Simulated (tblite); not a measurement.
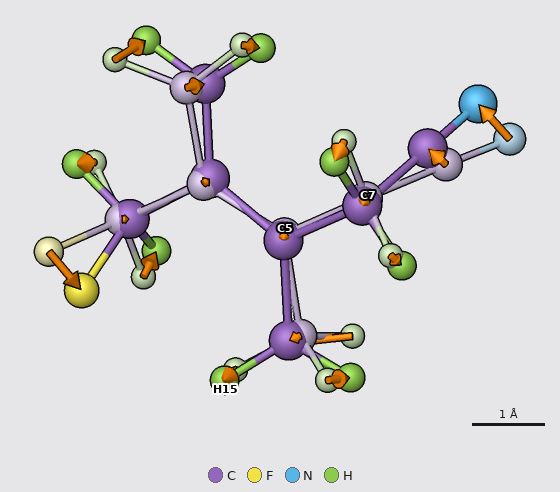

A relaxation of C$_{7}$H$_{9}$FN (multiplicity 2). The starting structure is drawn faded, the final one solid; orange arrows show the displacements, at their true length. The two geometries are superimposed by the best rigid fit.

A ball-and-stick model, seen at a tilt.

Level of theory: GFN2-xTB geometry optimisation, gas phase (tblite 0.8.0). 

What did the optimiser do to the structure, and how much energy did it gain?

Answer. Over 122 geometry steps the energy falls by 8.88 kcal/mol. The largest move after the best rigid fit is that of an H atom, 0.86 Å. By element the largest moves are H 0.86 Å, F 0.72 Å, N 0.68 Å, C 0.38 Å. Some distances before and after: C–C 1.447 → 1.369 Å, C–C 1.357 → 1.398 Å, C–C 1.477 → 1.445 Å, C–C 1.515 → 1.488 Å. Bond angles that change, for instance: C–C–C 124.2° → 118.0°, C–C–C 112.4° → 117.7°, H–C–H 104.8° → 108.7°. Groups turn about C–C by about 45°, C–C by about 40°, C–C by about 20°.

The GFN2-xTB geometry optimisation behind this (18 atoms in its input) took 0.86 s of wall time on one thread of Arm Neoverse V1, with a peak memory of 0.18 GiB. The host was shared with other jobs, which can slow a run.
